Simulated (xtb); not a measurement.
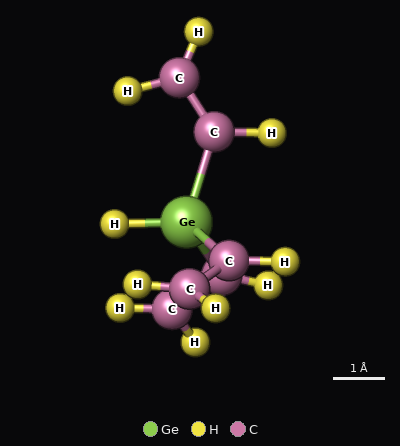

*The input geometry (ball-and-stick view, seen at an oblique angle). Sticks mark near contacts.*

Bond lengths as drawn: C–C 1.28 to 1.49 Å, C–Ge 1.90 to 2.01 Å, C–H 0.97 to 1.16 Å and Ge–H 1.43 Å.

**Run report: C₆H₁₀Ge, geometry relaxation (part 1 of 3)**

- system: C₆H₁₀Ge (GeH(vinyl)3), SMILES [H][Ge]([CH]=C)([CH]=C)[CH]=C
- method: GFN0-xTB (xtb 6.7.1)

**Input file (struc.tmol)**
```
$coord
      0.006236096211      0.139310609907      0.347634017886  ge
     -0.071507236556      0.089100586776      3.049942376101  h
      3.483313268261     -0.436923577275     -1.068847993350  c
      5.445340314415     -0.983772523219      0.526496595582  c
      3.744152165244     -0.445691906493     -3.175401293515  h
      5.255592914242     -0.829627563233      2.472196408019  h
      7.306380396469     -1.249335735513     -0.359236936291  h
     -1.321183122771      3.281339340061     -0.772406656180  c
     -2.022006953350      5.219971576793      0.496015313192  c
     -1.417219004424      3.172623396112     -2.955153713690  h
     -1.766988412831      4.803135788223      2.457494338770  h
     -2.672450685446      6.827410412922     -0.272970938702  h
     -2.196579852743     -2.546557131023     -1.091751473980  c
     -3.559450333823     -4.216980538886      0.708817372086  c
     -2.384154067873     -3.026736539291     -2.855395071571  h
     -3.640028255777     -4.155885693277      2.658976938177  h
     -4.412094761254     -5.754405022098     -0.210609976590  h
$end
```

Hardware: 1 thread of Intel Xeon @ 2.50GHz (Skylake/Cascade Lake), 189 GiB of memory available, shared host.

Launch command:
```bash
xtb struc.tmol -o sloppy --gfn0 --uhf 0 --parallel 1 | tee run.log
```

**What the program printed**
```
* xtb version 6.7.1
   ID    Z sym.   atoms
    1   32 ge     1
    2    1 h      2, 5-7, 10-12, 15-17
    3    6 c      3, 4, 8, 9, 13, 14

           -------------------------------------------------
          |                Calculation Setup                |
           -------------------------------------------------

          program call               : xtb struc.tmol -o sloppy --gfn0 --uhf 0 --parallel 1
          coordinate file            : struc.tmol
          omp threads                :                     1

########################################################################
[WARNING] Please study the warnings concerning your input carefully
-1- prog_main_parseArguments: The use of '--gfn0' is discouraged, please use '--gfn 0' next time
########################################################################

           -------------------------------------------------
          |                 G F N 0 - x T B                 |
           -------------------------------------------------

      * Hamiltonian:
        H0-scaling (s, p, d)           2.000000    2.486800    2.270000
        zeta-weighting                 1.000000
      * Dispersion:
        s8                             2.850000
        a1                             0.800000
        a2                             4.600000
        s9                             0.000000
      * Repulsion:
        kExp                           1.500000
        rExp                           1.000000
      * Coulomb:
        alpha                          0.000000
        third order                    atomic
        anisotropic                    false
      * Polar bond correction:
        rad-shift                      0.053700
        strength                      -0.012900
        en-exp                         3.484700
        en-scale                       0.509700

          ...................................................
          :                      SETUP                      :
          :.................................................:
          :  # basis functions                  54          :
          :  # atomic orbitals                  53          :
          :  # shells                           35          :
          :  # electrons                        38          :
          :  electronic temp.          300.0000000     K    :
          :  accuracy                    1.0000000          :
          :  -> integral cutoff          0.2500000E+02      :
          :  -> integral neglect         0.1000000E-07      :
          ...................................................
  Checking positiv definite overlap ...  done.

         #    Occupation            Energy/Eh            Energy/eV
      -------------------------------------------------------------
         1        2.0000           -0.6517084             -17.7339
       ...           ...                  ...                  ...
        13        2.0000           -0.5067024             -13.7881
        14        2.0000           -0.4763980             -12.9634
        15        2.0000           -0.4643764             -12.6363
        16        2.0000           -0.4543660             -12.3639
        17        2.0000           -0.4410413             -12.0013
        18        2.0000           -0.4358066             -11.8589
        19        2.0000           -0.4261243             -11.5954 (HOMO)
        20                         -0.3042548              -8.2792 (LUMO)
        21                         -0.2792498              -7.5988
        22                         -0.2553236              -6.9477
        23                         -0.1655990              -4.5062
        24                         -0.1554397              -4.2297
       ...                                ...                  ...
        53                          1.4329793              38.9934
      -------------------------------------------------------------
                  HL-Gap            0.1218694 Eh            3.3162 eV
             Fermi-level            0.0000000 Eh            0.0000 eV

 EHT (total)                   0 d,  0 h,  0 min,  0.011 sec
 EHT setup                      ...        0 min,  0.000 sec (  1.603%)
 Coordination number            ...        0 min,  0.000 sec (  0.774%)
 EEQ model density              ...        0 min,  0.000 sec (  1.315%)
 D4 Dispersion                  ...        0 min,  0.000 sec (  3.259%)
 Integral evaluation            ...        0 min,  0.003 sec ( 30.987%)
 Cholesky factorization         ...        0 min,  0.000 sec (  1.047%)
 Zeroth order Hamiltonian       ...        0 min,  0.001 sec (  9.989%)
 Gradient calculation           ...        0 min,  0.005 sec ( 48.484%)

         :::::::::::::::::::::::::::::::::::::::::::::::::::::
         ::                     SUMMARY                     ::
         :::::::::::::::::::::::::::::::::::::::::::::::::::::
         :: total energy             -20.130630863915 Eh    ::
         :: gradient norm              0.310115913952 Eh/a0 ::
         :: HOMO-LUMO gap              3.316236345309 eV    ::
         ::.................................................::
         :: H0 energy                -20.387434649213 Eh    ::
         :: repulsion energy           0.392526879448 Eh    ::
         :: electrostat energy        -0.130398507771 Eh    ::
         :: -> Gsolv                   0.000000000000 Eh    ::
         ::    -> Gsasa                0.000000000000 Eh    ::
         ::    -> Gshift               0.000000000000 Eh    ::
         :: dispersion energy         -0.005324586379 Eh    ::
         :: short-range corr.          0.000000000000 Eh    ::
         :: add. restraining           0.000000000000 Eh    ::
         :: total charge               0.000000000000 e     ::
         :::::::::::::::::::::::::::::::::::::::::::::::::::::

      -----------------------------------------------------------
     |                   =====================                   |
     |                        A N C O P T                        |
     |                   =====================                   |
     |               Approximate Normal Coordinate               |
     |                Rational Function Optimizer                |
      -----------------------------------------------------------
      -----------------------------------------------------------
     |                   =====================                   |
     |                        A N C O P T                        |
     |                   =====================                   |
     |               Approximate Normal Coordinate               |
     |                Rational Function Optimizer                |
      -----------------------------------------------------------

          ...................................................
          :                      SETUP                      :
          :.................................................:
          :   optimization level            sloppy          :
          :   max. optcycles                   200          :
          :   ANC micro-cycles                  20          :
          :   degrees of freedom                45          :
          :.................................................:
          :   RF solver                   davidson          :
          :   write xtbopt.log                true          :
          :   linear?                        false          :
          :   energy convergence         0.1000000E-03 Eh   :
          :   grad. convergence          0.6000000E-02 Eh/α :
          :   maxmium RF displ.          1.0000000          :
          :   Hlow (freq-cutoff)         0.1000000E-01      :
          :   Hmax (freq-cutoff)         5.0000000          :
          :   S6 in model hess.         20.0000000          :
          ...................................................

generating ANC from exact Hessian ...
Using Lindh-Hessian (1995)
 Shifting diagonal of input Hessian by    9.4343176230408891E-003
 Lowest  eigenvalues of input Hessian
    0.000000    0.000000    0.000000    0.000000    0.000000    0.000000
    0.010000    0.010293    0.010774    0.011151    0.011478    0.011840
    0.015365    0.016564    0.017785    0.019553    0.021664    0.023681
 Highest eigenvalues
    1.314608    1.342187    1.517075    1.602351    1.660184    2.080810

........................................................................
.............................. CYCLE    1 ..............................
........................................................................
     Diagonalization            ...        0 min,  0.001 sec
 * total energy  :   -20.1306309 Eh     change        0.0000000E+00 Eh
   gradient norm :     0.3101159 Eh/α   predicted     0.0000000E+00 (   0.00%)
   displ. norm   :     0.3289816 α      lambda       -0.7877924E-01
   maximum displ.:     0.1508814 α      in ANC's #42, #36, #18, ...

........................................................................
.............................. CYCLE    2 ..............................
........................................................................
     Diagonalization            ...        0 min,  0.001 sec
 * total energy  :   -20.1826299 Eh     change       -0.5199900E-01 Eh
   gradient norm :     0.1033097 Eh/α   predicted    -0.4365272E-01 ( -16.05%)
   displ. norm   :     0.3226136 α      lambda       -0.1883186E-01
   maximum displ.:     0.1530693 α      in ANC's #8, #13, #21, ...

........................................................................
.............................. CYCLE    3 ..............................
........................................................................
     Diagonalization            ...        0 min,  0.001 sec
 * total energy  :   -20.1919977 Eh     change       -0.9367830E-02 Eh
   gradient norm :     0.0412918 Eh/α   predicted    -0.1039593E-01 (  10.97%)
   displ. norm   :     0.2093964 α      lambda       -0.3210023E-02
   maximum displ.:     0.0923100 α      in ANC's #8, #21, #12, ...

........................................................................
.............................. CYCLE    4 ..............................
........................................................................
     Diagonalization            ...        0 min,  0.001 sec
 * total energy  :   -20.1936274 Eh     change       -0.1629717E-02 Eh
   gradient norm :     0.0160763 Eh/α   predicted    -0.1675384E-02 (   2.80%)
   displ. norm   :     0.1129520 α      lambda       -0.8676562E-03
   maximum displ.:     0.0472871 α      in ANC's #21, #15, #19, ...

........................................................................
.............................. CYCLE    5 ..............................
........................................................................
     Diagonalization            ...        0 min,  0.001 sec
 * total energy  :   -20.1939517 Eh     change       -0.3242398E-03 Eh
   gradient norm :     0.0107556 Eh/α   predicted    -0.4393621E-03 (  35.51%)
   displ. norm   :     0.0685146 α      lambda       -0.3716217E-03
   maximum displ.:     0.0406668 α      in ANC's #15, #8, #14, ...

........................................................................
.............................. CYCLE    6 ..............................
........................................................................
     Diagonalization            ...        0 min,  0.001 sec
 * total energy  :   -20.1941393 Eh     change       -0.1876258E-03 Eh
   gradient norm :     0.0049736 Eh/α   predicted    -0.1866848E-03 (  -0.50%)
   displ. norm   :     0.0478497 α      lambda       -0.8327421E-04
   maximum displ.:     0.0277813 α      in ANC's #9, #8, #19, ...

........................................................................
.............................. CYCLE    7 ..............................
........................................................................
     Diagonalization            ...        0 min,  0.001 sec
 * total energy  :   -20.1941722 Eh     change       -0.3294158E-04 Eh
   gradient norm :     0.0021439 Eh/α   predicted    -0.4173355E-04 (  26.69%)
   displ. norm   :     0.0220604 α      lambda       -0.2073114E-04
   maximum displ.:     0.0124426 α      in ANC's #4, #8, #17, ...

   *** GEOMETRY OPTIMIZATION CONVERGED AFTER 7 ITERATIONS ***

------------------------------------------------------------------------
 total energy gain   :        -0.0635414 Eh      -39.8728 kcal/mol
 total RMSD          :         0.1882422 a0        0.0996 Å
 total power (kW/mol):       -23.8325443 (step)-2151.0507 (real)
------------------------------------------------------------------------

 ANCopt (total)                0 d,  0 h,  0 min,  0.078 sec
 optimizer setup                ...        0 min,  0.000 sec (  0.140%)
 model hessian                  ...        0 min,  0.002 sec (  2.805%)
 ANC generation                 ...        0 min,  0.001 sec (  0.910%)
 coordinate transformation      ...        0 min,  0.000 sec (  0.137%)
 single point calculation       ...        0 min,  0.071 sec ( 91.580%)
 optimization log               ...        0 min,  0.001 sec (  1.404%)
 hessian update                 ...        0 min,  0.000 sec (  0.206%)
 rational function              ...        0 min,  0.002 sec (  2.178%)

================
 final structure:
================
$coord
       -0.00531053986877        0.00964551234675        0.28708882212636      ge
        0.02954804720649        0.04597183319418        3.14487189596328      h
        3.42837061959191       -0.52503916197424       -0.98436389699212      c
        5.46221049556873       -0.90511054278130        0.42808363001541      c
        3.70112820386462       -0.51034650228263       -3.03449443286643      h
        5.33097683038655       -0.94396565884090        2.47694157588561      h
        7.33984264455807       -1.20047642861370       -0.34709268590859      h
       -1.31113211954257        3.24397948148629       -0.95045218153248      c
       -1.99662978106153        5.17669263927357        0.48689461907436      c
       -1.49576381430270        3.48559115396197       -2.99424978644974      h
       -1.86192178105714        5.06368054341734        2.53387296627335      h
       -2.71493865192288        6.94813385992580       -0.25830217735857      h
       -2.16256188421436       -2.75638163445766       -0.89182627046455      c
       -3.50579711845833       -4.28877075220222        0.56315632761473      c
       -2.28676128433368       -3.06082422372432       -2.93533401214704      h
       -3.48954821948610       -4.09631218357687        2.60765316301039      h
       -4.68435917893435       -5.79949245466604       -0.17664825029995      h
$end

 Bond Distances (Angstroems)
```

Run time: the xtb run behind this (17 atoms in its input) took 0.16 s on one thread of Intel Xeon at 2.5 GHz (Skylake/Cascade Lake). The machine was shared with other jobs.
